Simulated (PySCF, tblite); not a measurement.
# C4H4N2: changes of charge, part 2 of 3

tblite 0.8.0 and PySCF 2.14.0. Atoms count from 0. Earlier steps stand in the parts before.

## (10) Relaxing the molecule at PBE0-D3(BJ)/def2-SVP

This step treats C₄H₄N₂+ (doublet), labelled `[CH]1C=CN=[N+]=C1` (the label fixes atoms and charge, not where charge and spin sit).

The job: settings as JSON, then the geometry in Å.

```
{"job": {"xc": "PBE0", "basis": "def2-SVP", "d3": "d3bj", "grid": 1, "kind": "geom"}, "charge": 1, "multiplicity": 2}
C      0.678401     0.800359     0.058456
C     -0.702025     0.774108     0.042173
C     -1.362132    -0.461441    -0.060193
N     -0.579096    -1.507445    -0.134596
N      0.646117    -1.484326    -0.117464
C      1.387037    -0.409536    -0.024049
H      1.232861     1.727682     0.133312
H     -1.293285     1.679192     0.106846
H     -2.433433    -0.594527    -0.081452
H      2.462748    -0.502236    -0.014653
```

The program printed:

```text
step   0  E = -263.48573048  max force = 0.024147
step   1  E = -263.48691563  max force = 0.006883
step   2  E = -263.48695838  max force = 0.000722
step   3  E = -263.48695892  max force = 0.000216
optimisation converged
```

Run time: 36 s. Hardware: 1 thread of Intel Xeon Platinum 8259CL at 2.50GHz, shared host; peak memory 0.45 GiB.

Relaxation path:

| step | energy from step 0 (eV) | largest force component (eV/Å) |
| --- | --- | --- |
| 0 | 0.0000 | 1.2417 |
| 1 | -0.0322 | 0.3539 |
| 2 | -0.0334 | 0.0371 |
| 3 | -0.0334 | 0.0111 |

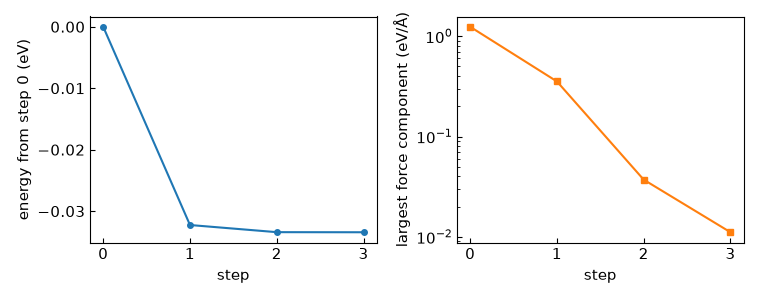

Energy and largest force along the relaxation.

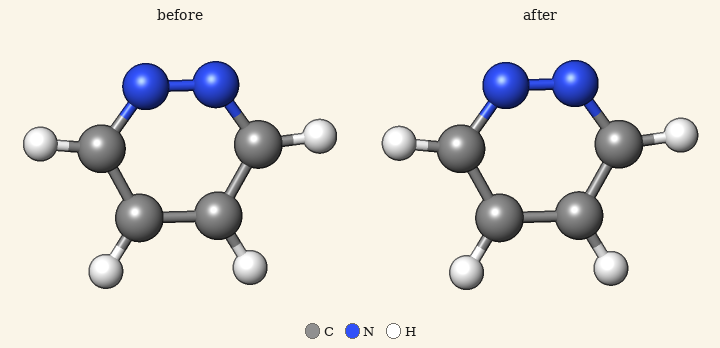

The geometry before (left) and after (right).

Close pairs (by a distance rule), those that changed most:

| bond | before (Å) | after (Å) | change (Å) |
| --- | --- | --- | --- |
| C2–N3 | 1.309 | 1.329 | +0.020 |
| N4–C5 | 1.309 | 1.329 | +0.020 |
| N3–N4 | 1.226 | 1.212 | -0.013 |
| C5–H9 | 1.080 | 1.092 | +0.012 |
| C2–H8 | 1.080 | 1.092 | +0.012 |
| C0–C1 | 1.381 | 1.392 | +0.011 |
| C1–H7 | 1.083 | 1.094 | +0.011 |
| C0–H6 | 1.083 | 1.094 | +0.011 |

The end geometry stands in the next job.

| at the end point | value |
| --- | --- |
| point group (found at 0.08 Å tolerance) | C2v |
| rotational constants (GHz, main isotopes) | 6.508, 6.062, 3.139 |
| ⟨S²⟩ | 0.755 |

## (11) Harmonic vibrations (C4H4N2+ (doublet), [CH]1C=CN=[N+]=C1): PBE0-D3(BJ)/def2-SVP

The job: settings as JSON, then the geometry in Å.

```
{"job": {"xc": "PBE0", "basis": "def2-SVP", "d3": "d3bj", "grid": 2, "kind": "hessian"}, "charge": 1, "multiplicity": 2}
C      0.682409     0.800983     0.073796
C     -0.709478     0.771962     0.058733
C     -1.370159    -0.458755    -0.065038
N     -0.569332    -1.515226    -0.159106
N      0.642393    -1.489862    -0.146479
C      1.396282    -0.401050    -0.035520
H      1.231096     1.742482     0.168067
H     -1.298774     1.689781     0.140626
H     -2.451341    -0.608048    -0.088518
H      2.482988    -0.505247    -0.035812
```

The program printed:

```text
coarse grid: 8952 points
cycle   1  E = -263.4175426120  dE =  1.477e+00  |g| = 2.596e-01  |ddm| = 2.627e+00
cycle   2  E = -263.3676854528  dE =  4.986e-02  |g| = 4.058e-01  |ddm| = 6.174e-01
cycle   3  E = -263.4527202529  dE = -8.503e-02  |g| = 7.820e-02  |ddm| = 4.022e-01
cycle   4  E = -263.4559397432  dE = -3.219e-03  |g| = 1.691e-02  |ddm| = 8.798e-02
cycle   5  E = -263.4561168140  dE = -1.771e-04  |g| = 5.268e-03  |ddm| = 2.369e-02
cycle   6  E = -263.4561338080  dE = -1.699e-05  |g| = 2.996e-03  |ddm| = 8.242e-03
cycle   7  E = -263.4561396603  dE = -5.852e-06  |g| = 7.446e-04  |ddm| = 3.480e-03
final grid: 88304 points
cycle   8  E = -263.4869810685  dE = -2.008e-05  |g| = 2.921e-03  |ddm| = 1.315e-02
cycle   9  E = -263.4869820771  dE = -1.009e-06  |g| = 2.728e-03  |ddm| = 5.613e-03
cycle  10  E = -263.4869855980  dE = -3.521e-06  |g| = 9.269e-04  |ddm| = 2.951e-03
cycle  11  E = -263.4869860188  dE = -4.208e-07  |g| = 1.808e-04  |ddm| = 8.622e-04
cycle  12  E = -263.4869860438  dE = -2.508e-08  |g| = 1.115e-04  |ddm| = 2.635e-04
cycle  13  E = -263.4869860539  dE = -1.002e-08  |g| = 6.822e-05  |ddm| = 1.802e-04
cycle  14  E = -263.4869860597  dE = -5.793e-09  |g| = 1.584e-05  |ddm| = 1.524e-04
cycle  15  E = -263.4869860599  dE = -2.495e-10  |g| = 1.134e-05  |ddm| = 3.632e-05
cycle  16  E = -263.4869860600  dE = -9.038e-11  |g| = 1.433e-06  |ddm| = 1.656e-05
converged SCF energy = -263.4869860600

mode    cm-1
  1     393.4
  2     433.0
  3     569.6
  4     664.3
  5     689.2
  6     772.4
  7     901.5
  8     929.3
  9     994.7
 10    1033.9
 11    1060.1
 12    1107.8
 13    1119.7
 14    1163.4
 15    1291.7
 16    1365.0
 17    1435.6
 18    1539.3
 19    1547.8
 20    1871.7
 21    3229.2
 22    3237.3
 23    3269.7
 24    3270.7
ZPE 202.709  H(298)-E 216.319  G(298)-E 130.919 kJ/mol  S 286.44 J/(mol K)
```

It took 6.7 min on 1 thread of Intel Xeon Platinum 8259CL at 2.50GHz, shared host; peak memory 1.8 GiB.

Zero-point energy 202.71 kJ/mol (xTB gave 190.73).

## (12) Single point (C4H4N2): wB97X-D3(BJ)/ma-def2-TZVP

Geometry: PBE0-D3(BJ)/def2-SVP, that of another charge or spin state.

The job, as its differences from that of step 11:

```diff
@@ -1,2 +1,2 @@
-{"job": {"xc": "PBE0", "basis": "def2-SVP", "d3": "d3bj", "grid": 2, "kind": "hessian"}, "charge": 1, "multiplicity": 2}
+{"job": {"kind": "sp", "xc": "wB97X", "basis": "ma-def2-TZVP", "d3": "d3bj", "grid": 2}, "charge": 0, "multiplicity": 1}
 C      0.682409     0.800983     0.073796
```

The program printed:

```text
coarse grid: 8952 points
cycle   1  E = -264.4470051323  dE =  1.495e+00  |g| = 3.449e-01  |ddm| = 2.912e+00
cycle   2  E = -264.4684941883  dE = -2.149e-02  |g| = 2.498e-01  |ddm| = 1.217e+00
cycle   3  E = -264.4802088518  dE = -1.171e-02  |g| = 8.151e-02  |ddm| = 2.706e-01
cycle   4  E = -264.4817014698  dE = -1.493e-03  |g| = 1.710e-02  |ddm| = 1.177e-01
cycle   5  E = -264.4817885652  dE = -8.710e-05  |g| = 6.093e-03  |ddm| = 4.032e-02
cycle   6  E = -264.4818017102  dE = -1.314e-05  |g| = 1.784e-03  |ddm| = 1.277e-02
cycle   7  E = -264.4818041012  dE = -2.391e-06  |g| = 8.124e-04  |ddm| = 6.360e-03
final grid: 88304 points
cycle   8  E = -264.4617049420  dE = -3.915e-05  |g| = 1.871e-03  |ddm| = 6.285e-02
cycle   9  E = -264.4617058144  dE = -8.724e-07  |g| = 8.056e-04  |ddm| = 6.271e-03
cycle  10  E = -264.4617059798  dE = -1.654e-07  |g| = 3.411e-04  |ddm| = 1.273e-03
cycle  11  E = -264.4617060230  dE = -4.322e-08  |g| = 1.447e-04  |ddm| = 5.969e-04
cycle  12  E = -264.4617060316  dE = -8.611e-09  |g| = 5.203e-05  |ddm| = 1.820e-04
converged SCF energy = -264.4617060316
```

Wall time 20 s (1 thread of Intel Xeon Platinum 8259CL at 2.50GHz, shared host); peak memory 0.97 GiB.

## (13) Single point (C₄H₄N₂+ (doublet), [CH]1C=CN=[N+]=C1): wB97X-D3(BJ)/ma-def2-TZVP

Geometry: PBE0-D3(BJ)/def2-SVP.

The job, as its differences from that of step 12:

```diff
@@ -1,2 +1,2 @@
-{"job": {"kind": "sp", "xc": "wB97X", "basis": "ma-def2-TZVP", "d3": "d3bj", "grid": 2}, "charge": 0, "multiplicity": 1}
+{"job": {"kind": "sp", "xc": "wB97X", "basis": "ma-def2-TZVP", "d3": "d3bj", "grid": 2}, "charge": 1, "multiplicity": 2}
 C      0.682409     0.800983     0.073796
```

The program printed:

```text
final grid: 88304 points
cycle   1  E = -264.1033217460  dE = -8.457e-03  |g| = 3.760e-01  |ddm| = 6.951e-01
cycle   2  E = -264.0826128301  dE =  2.071e-02  |g| = 4.274e-01  |ddm| = 4.598e-01
cycle   3  E = -264.1664132598  dE = -8.380e-02  |g| = 2.377e-02  |ddm| = 2.685e-01
cycle   4  E = -264.1667956335  dE = -3.824e-04  |g| = 8.971e-03  |ddm| = 3.640e-02
cycle   5  E = -264.1668895340  dE = -9.390e-05  |g| = 2.690e-03  |ddm| = 1.869e-02
cycle   6  E = -264.1669080909  dE = -1.856e-05  |g| = 1.297e-03  |ddm| = 7.657e-03
cycle   7  E = -264.1669118869  dE = -3.796e-06  |g| = 6.333e-04  |ddm| = 2.949e-03
cycle   8  E = -264.1669127465  dE = -8.596e-07  |g| = 2.896e-04  |ddm| = 1.231e-03
cycle   9  E = -264.1669131203  dE = -3.738e-07  |g| = 1.132e-04  |ddm| = 1.100e-03
cycle  10  E = -264.1669131887  dE = -6.842e-08  |g| = 2.906e-05  |ddm| = 5.008e-04
cycle  11  E = -264.1669131916  dE = -2.897e-09  |g| = 2.194e-05  |ddm| = 9.924e-05
converged SCF energy = -264.1669131916
```

It took 47 s on 1 thread of Intel Xeon Platinum 8259CL at 2.50GHz, shared host; peak memory 1.1 GiB.

## (14) Changes of charge: wB97X-D3(BJ)/ma-def2-TZVP

This step combines the energies above: geometries from PBE0-D3(BJ)/def2-SVP, zero-point and thermal terms from PBE0-D3(BJ)/def2-SVP.

The job: settings as JSON, then the geometry in Å.

```
{"job": {"kind": "rx", "dirs": [1], "geom": {"xc": "PBE0", "basis": "def2-SVP", "d3": "d3bj", "grid": 1}, "hess": 1, "level": {"xc": "wB97X", "basis": "ma-def2-TZVP", "d3": "d3bj"}}, "charge": 0, "multiplicity": 1}
C      0.676470     0.824346     0.067352
C     -0.706570     0.796618     0.050176
C     -1.308491    -0.459665    -0.054816
N     -0.622609    -1.595404    -0.136983
N      0.693003    -1.569027    -0.120416
C      1.330626    -0.406797    -0.021913
H      1.239973     1.756868     0.145746
H     -1.308752     1.705779     0.114046
H     -2.397372    -0.568386    -0.074977
H      2.423149    -0.471811    -0.014780
```

Output (the driver's rows laid out field by field):

```text
ionisation and electron attachment, wB97X-D3(BJ)/ma-def2-TZVP // PBE0-D3(BJ)/def2-SVP

row 1
  change                  oxidation
  charge                  1
  multiplicity            2
  vertical_ev             9.1729
  vertical_s2             0.758
  formula                 C4H4N2
  smiles                  [CH]1C=CN=[N+]=C1
  kept                    yes
  pieces                  1
  point_group             C2v
  adiabatic_electronic_ev 8.6222
  adiabatic_ev            8.6284
  free_energy_ev          8.6118
  s2                      0.756
  bonds_moved             3 4 1.316 1.212; 0 1 1.383 1.392; 1 2 1.397 1.402; 0 5 1.397 1.402
  spin_on                 4 N 0.456; 3 N 0.455
  charge_moved            4 N 0.257; 3 N 0.257
  vertical_back_ev        8.0217
  relaxation_parent_ev    0.6005
  relaxation_ion_ev       0.5507
  reorganisation_ev       1.1512
```

Wall time 13 min (1 thread of Intel Xeon Platinum 8259CL at 2.50GHz, shared host); peak memory 1.1 GiB.

Energy taken up on oxidation, or given off on reduction (eV; adiabatic with zero-point energy):

| change | product | vertical | adiabatic | free energy | reorganisation | ⟨S²⟩ |
| --- | --- | --- | --- | --- | --- | --- |
| oxidation (multiplicity 2) | [CH]1C=CN=[N+]=C1 | 9.17 | 8.63 | 8.61 | 1.15 | 0.76 |

On oxidation to multiplicity 2 charge changes most on N4 (+0.26 e), N3 (+0.26 e); the spin sits on N4 (0.46), N3 (0.46); the bond N3–N4 goes from 1.316 to 1.212 Å.

## (15) Single point (C4H4N2): OPBE/aug-cc-pVDZ

Geometry: PBE0-D3(BJ)/def2-SVP.

The job, as its differences from that of step 14:

```diff
@@ -1,2 +1,2 @@
-{"job": {"kind": "rx", "dirs": [1], "geom": {"xc": "PBE0", "basis": "def2-SVP", "d3": "d3bj", "grid": 1}, "hess": 1, "level": {"xc": "wB97X", "basis": "ma-def2-TZVP", "d3": "d3bj"}}, "charge": 0, "multiplicity": 1}
+{"job": {"kind": "sp", "xc": "OPBE", "basis": "aug-cc-pVDZ", "grid": 2}, "charge": 0, "multiplicity": 1}
 C      0.676470     0.824346     0.067352
```

The program printed:

```text
coarse grid: 8952 points
cycle   1  E = -264.1984073090  dE =  8.570e-01  |g| = 3.036e-01  |ddm| = 1.081e+01
cycle   2  E = -264.1961407277  dE =  2.267e-03  |g| = 3.173e-01  |ddm| = 3.101e+00
cycle   3  E = -264.2245615668  dE = -2.842e-02  |g| = 7.344e-02  |ddm| = 1.866e+00
cycle   4  E = -264.2256561342  dE = -1.095e-03  |g| = 3.185e-02  |ddm| = 2.154e-01
cycle   5  E = -264.2258898481  dE = -2.337e-04  |g| = 1.556e-02  |ddm| = 9.930e-02
cycle   6  E = -264.2259478492  dE = -5.800e-05  |g| = 5.789e-03  |ddm| = 6.452e-02
cycle   7  E = -264.2259556590  dE = -7.810e-06  |g| = 3.144e-04  |ddm| = 1.562e-02
final grid: 88304 points
cycle   8  E = -264.2205820104  dE = -1.057e-04  |g| = 8.873e-03  |ddm| = 6.867e-01
cycle   9  E = -264.2205670938  dE =  1.492e-05  |g| = 1.149e-02  |ddm| = 9.134e-02
cycle  10  E = -264.2206042261  dE = -3.713e-05  |g| = 1.060e-03  |ddm| = 5.477e-02
cycle  11  E = -264.2206043372  dE = -1.111e-07  |g| = 8.142e-04  |ddm| = 4.153e-03
cycle  12  E = -264.2206045260  dE = -1.888e-07  |g| = 1.558e-04  |ddm| = 2.049e-03
cycle  13  E = -264.2206045309  dE = -4.899e-09  |g| = 6.290e-05  |ddm| = 5.124e-04
converged SCF energy = -264.2206045309
```

It took 24 s on 1 thread of Intel Xeon Platinum 8259CL at 2.50GHz, shared host; peak memory 0.7 GiB.

## (16) Single point (C₄H₄N₂+ (doublet)): OPBE/aug-cc-pVDZ

Geometry: PBE0-D3(BJ)/def2-SVP, that of another charge or spin state.

The job, as its differences from that of step 15:

```diff
@@ -1,2 +1,2 @@
-{"job": {"kind": "sp", "xc": "OPBE", "basis": "aug-cc-pVDZ", "grid": 2}, "charge": 0, "multiplicity": 1}
+{"job": {"kind": "sp", "xc": "OPBE", "basis": "aug-cc-pVDZ", "grid": 2}, "charge": 1, "multiplicity": 2}
 C      0.676470     0.824346     0.067352
```

The program printed:

```text
final grid: 88304 points
cycle   1  E = -262.9772177862  dE =  8.513e-01  |g| = 1.212e+00  |ddm| = 3.477e+00
cycle   2  E = -251.6101656030  dE =  1.137e+01  |g| = 3.866e+00  |ddm| = 6.926e+00
cycle   3  E = -263.6233282675  dE = -1.201e+01  |g| = 7.049e-01  |ddm| = 6.222e+00
cycle   4  E = -263.8815260131  dE = -2.582e-01  |g| = 1.750e-01  |ddm| = 1.849e+00
cycle   5  E = -263.8898021873  dE = -8.276e-03  |g| = 1.492e-01  |ddm| = 7.590e-01
cycle   6  E = -263.9012227338  dE = -1.142e-02  |g| = 1.636e-02  |ddm| = 4.118e-01
cycle   7  E = -263.9013061931  dE = -8.346e-05  |g| = 1.173e-02  |ddm| = 6.932e-02
cycle   8  E = -263.9012849399  dE =  2.125e-05  |g| = 1.380e-02  |ddm| = 4.367e-02
cycle   9  E = -263.9013789706  dE = -9.403e-05  |g| = 1.787e-03  |ddm| = 2.711e-02
cycle  10  E = -263.9013809742  dE = -2.004e-06  |g| = 3.688e-04  |ddm| = 7.741e-03
cycle  11  E = -263.9013811111  dE = -1.369e-07  |g| = 1.068e-04  |ddm| = 2.416e-03
cycle  12  E = -263.9013811102  dE =  9.135e-10  |g| = 1.239e-04  |ddm| = 5.147e-04
cycle  13  E = -263.9013811184  dE = -8.216e-09  |g| = 3.900e-05  |ddm| = 3.368e-04
converged SCF energy = -263.9013811184
```

It took 36 s on 1 thread of Intel Xeon Platinum 8259CL at 2.50GHz, shared host; peak memory 0.7 GiB.

## (17) Single point (C₄H₄N₂): OPBE/aug-cc-pVDZ

Geometry: PBE0-D3(BJ)/def2-SVP, that of another charge or spin state.

The job: settings as JSON, then the geometry in Å.

```
{"job": {"kind": "sp", "xc": "OPBE", "basis": "aug-cc-pVDZ", "grid": 2}, "charge": 0, "multiplicity": 1}
C      0.682409     0.800983     0.073796
C     -0.709478     0.771962     0.058733
C     -1.370159    -0.458755    -0.065038
N     -0.569332    -1.515226    -0.159106
N      0.642393    -1.489862    -0.146479
C      1.396282    -0.401050    -0.035520
H      1.231096     1.742482     0.168067
H     -1.298774     1.689781     0.140626
H     -2.451341    -0.608048    -0.088518
H      2.482988    -0.505247    -0.035812
```

The program printed:

```text
coarse grid: 8952 points
cycle   1  E = -264.1715218086  dE =  1.030e+00  |g| = 3.230e-01  |ddm| = 1.067e+01
cycle   2  E = -264.1532059447  dE =  1.832e-02  |g| = 4.183e-01  |ddm| = 4.236e+00
cycle   3  E = -264.1988151717  dE = -4.561e-02  |g| = 1.364e-01  |ddm| = 3.110e+00
cycle   4  E = -264.2022973098  dE = -3.482e-03  |g| = 5.926e-02  |ddm| = 4.479e-01
cycle   5  E = -264.2032004503  dE = -9.031e-04  |g| = 1.366e-02  |ddm| = 1.689e-01
cycle   6  E = -264.2032425113  dE = -4.206e-05  |g| = 6.502e-03  |ddm| = 6.444e-02
cycle   7  E = -264.2032536594  dE = -1.115e-05  |g| = 3.324e-04  |ddm| = 3.314e-02
cycle   8  E = -264.2032536872  dE = -2.783e-08  |g| = 5.448e-05  |ddm| = 4.904e-03
final grid: 88304 points
cycle   9  E = -264.1969214681  dE = -1.051e-04  |g| = 8.614e-03  |ddm| = 6.586e-01
cycle  10  E = -264.1969022172  dE =  1.925e-05  |g| = 1.197e-02  |ddm| = 9.530e-02
cycle  11  E = -264.1969408317  dE = -3.861e-05  |g| = 2.582e-03  |ddm| = 5.085e-02
cycle  12  E = -264.1969426312  dE = -1.800e-06  |g| = 7.056e-04  |ddm| = 9.632e-03
cycle  13  E = -264.1969427580  dE = -1.268e-07  |g| = 2.117e-04  |ddm| = 2.710e-03
cycle  14  E = -264.1969427681  dE = -1.005e-08  |g| = 4.385e-05  |ddm| = 6.981e-04
cycle  15  E = -264.1969427685  dE = -4.671e-10  |g| = 5.649e-06  |ddm| = 2.474e-04
converged SCF energy = -264.1969427685
```

Run time: 26 s. Hardware: 1 thread of Intel Xeon Platinum 8259CL at 2.50GHz, shared host; peak memory 0.7 GiB.

## (18) Single point (C4H4N2+ (doublet), [CH]1C=CN=[N+]=C1): OPBE/aug-cc-pVDZ

Geometry: PBE0-D3(BJ)/def2-SVP.

The job, as its differences from that of step 17:

```diff
@@ -1,2 +1,2 @@
-{"job": {"kind": "sp", "xc": "OPBE", "basis": "aug-cc-pVDZ", "grid": 2}, "charge": 0, "multiplicity": 1}
+{"job": {"kind": "sp", "xc": "OPBE", "basis": "aug-cc-pVDZ", "grid": 2}, "charge": 1, "multiplicity": 2}
 C      0.682409     0.800983     0.073796
```

The program printed:

```text
final grid: 88304 points
cycle   1  E = -263.3542752320  dE =  4.918e-01  |g| = 1.009e+00  |ddm| = 3.525e+00
cycle   2  E = -255.5209770429  dE =  7.833e+00  |g| = 3.071e+00  |ddm| = 5.926e+00
cycle   3  E = -263.9059826922  dE = -8.385e+00  |g| = 1.393e-01  |ddm| = 5.264e+00
cycle   4  E = -263.9070816256  dE = -1.099e-03  |g| = 1.335e-01  |ddm| = 1.489e+00
cycle   5  E = -263.9167418579  dE = -9.660e-03  |g| = 2.702e-02  |ddm| = 4.727e-01
cycle   6  E = -263.9169921847  dE = -2.503e-04  |g| = 1.461e-02  |ddm| = 1.294e-01
cycle   7  E = -263.9171110174  dE = -1.188e-04  |g| = 2.776e-03  |ddm| = 4.557e-02
cycle   8  E = -263.9171129124  dE = -1.895e-06  |g| = 2.071e-03  |ddm| = 9.594e-03
cycle   9  E = -263.9171146135  dE = -1.701e-06  |g| = 9.281e-04  |ddm| = 4.708e-03
cycle  10  E = -263.9171150494  dE = -4.359e-07  |g| = 1.178e-04  |ddm| = 2.195e-03
cycle  11  E = -263.9171150605  dE = -1.107e-08  |g| = 3.207e-05  |ddm| = 5.035e-04
cycle  12  E = -263.9171150606  dE = -1.639e-10  |g| = 3.114e-05  |ddm| = 1.385e-04
converged SCF energy = -263.9171150606
```

It took 32 s on 1 thread of Intel Xeon Platinum 8259CL at 2.50GHz, shared host; peak memory 0.7 GiB.

## (19) Changes of charge: OPBE/aug-cc-pVDZ

This step combines the energies above: geometries from PBE0-D3(BJ)/def2-SVP, zero-point and thermal terms from PBE0-D3(BJ)/def2-SVP.

The job: settings as JSON, then the geometry in Å.

```
{"job": {"kind": "rx", "dirs": [1], "geom": {"xc": "PBE0", "basis": "def2-SVP", "d3": "d3bj", "grid": 1}, "hess": 1, "level": {"xc": "OPBE", "basis": "aug-cc-pVDZ"}}, "charge": 0, "multiplicity": 1}
C      0.676470     0.824346     0.067352
C     -0.706570     0.796618     0.050176
C     -1.308491    -0.459665    -0.054816
N     -0.622609    -1.595404    -0.136983
N      0.693003    -1.569027    -0.120416
C      1.330626    -0.406797    -0.021913
H      1.239973     1.756868     0.145746
H     -1.308752     1.705779     0.114046
H     -2.397372    -0.568386    -0.074977
H      2.423149    -0.471811    -0.014780
```

Output (the driver's rows laid out field by field):

```text
ionisation and electron attachment, OPBE/aug-cc-pVDZ // PBE0-D3(BJ)/def2-SVP

row 1
  change                  oxidation
  charge                  1
  multiplicity            2
  vertical_ev             8.6865
  vertical_s2             0.755
  formula                 C4H4N2
  smiles                  [CH]1C=CN=[N+]=C1
  kept                    yes
  pieces                  1
  point_group             C2v
  adiabatic_electronic_ev 8.2584
  adiabatic_ev            8.2646
  free_energy_ev          8.2479
  s2                      0.754
  bonds_moved             3 4 1.316 1.212; 0 1 1.383 1.392; 1 2 1.397 1.402; 0 5 1.397 1.402
  spin_on                 4 N 0.438; 3 N 0.438
  charge_moved            4 N 0.25; 3 N 0.25
  vertical_back_ev        7.6145
  relaxation_parent_ev    0.6439
  relaxation_ion_ev       0.4281
  reorganisation_ev       1.072
```

Run time: 2 min. Hardware: 1 thread of Intel Xeon Platinum 8259CL at 2.50GHz, shared host; peak memory 0.7 GiB.

Energy taken up on oxidation, or given off on reduction (eV; adiabatic with zero-point energy):

| change | product | vertical | adiabatic | free energy | reorganisation | ⟨S²⟩ |
| --- | --- | --- | --- | --- | --- | --- |
| oxidation (multiplicity 2) | [CH]1C=CN=[N+]=C1 | 8.69 | 8.26 | 8.25 | 1.07 | 0.75 |

On oxidation to multiplicity 2 charge changes most on N4 (+0.25 e), N3 (+0.25 e); the spin sits on N4 (0.44), N3 (0.44); the bond N3–N4 goes from 1.316 to 1.212 Å.

## (20) Single point (C4H4N2): BHandHLYP/6-311++G(2d,2p)

Geometry: PBE0-D3(BJ)/def2-SVP.

The job, as its differences from that of step 19:

```diff
@@ -1,2 +1,2 @@
-{"job": {"kind": "rx", "dirs": [1], "geom": {"xc": "PBE0", "basis": "def2-SVP", "d3": "d3bj", "grid": 1}, "hess": 1, "level": {"xc": "OPBE", "basis": "aug-cc-pVDZ"}}, "charge": 0, "multiplicity": 1}
+{"job": {"kind": "sp", "xc": "BHandHLYP", "basis": "6-311++G(2d,2p)", "grid": 2}, "charge": 0, "multiplicity": 1}
 C      0.676470     0.824346     0.067352
```

The program printed:

```text
coarse grid: 8952 points
cycle   1  E = -264.1723272733  dE =  1.216e+00  |g| = 3.087e-01  |ddm| = 3.536e+00
cycle   2  E = -264.1939751483  dE = -2.165e-02  |g| = 1.694e-01  |ddm| = 1.048e+00
cycle   3  E = -264.1974329434  dE = -3.458e-03  |g| = 1.198e-01  |ddm| = 4.033e-01
cycle   4  E = -264.2006801591  dE = -3.247e-03  |g| = 1.962e-02  |ddm| = 1.814e-01
cycle   5  E = -264.2007618323  dE = -8.167e-05  |g| = 7.984e-03  |ddm| = 7.064e-02
cycle   6  E = -264.2007792203  dE = -1.739e-05  |g| = 1.119e-03  |ddm| = 7.726e-03
cycle   7  E = -264.2007797224  dE = -5.021e-07  |g| = 5.069e-04  |ddm| = 6.332e-03
final grid: 88304 points
cycle   8  E = -264.1994554438  dE = -1.850e-05  |g| = 1.930e-03  |ddm| = 7.394e-02
cycle   9  E = -264.1994559786  dE = -5.348e-07  |g| = 1.239e-03  |ddm| = 9.219e-03
cycle  10  E = -264.1994563505  dE = -3.720e-07  |g| = 2.750e-04  |ddm| = 1.295e-03
cycle  11  E = -264.1994563633  dE = -1.273e-08  |g| = 1.630e-04  |ddm| = 6.392e-04
cycle  12  E = -264.1994563697  dE = -6.414e-09  |g| = 4.013e-05  |ddm| = 3.488e-04
converged SCF energy = -264.1994563697
```

Run time: 11 s. Hardware: 1 thread of Intel Xeon Platinum 8259CL at 2.50GHz, shared host; peak memory 0.87 GiB.

[end of part 2 of 3]
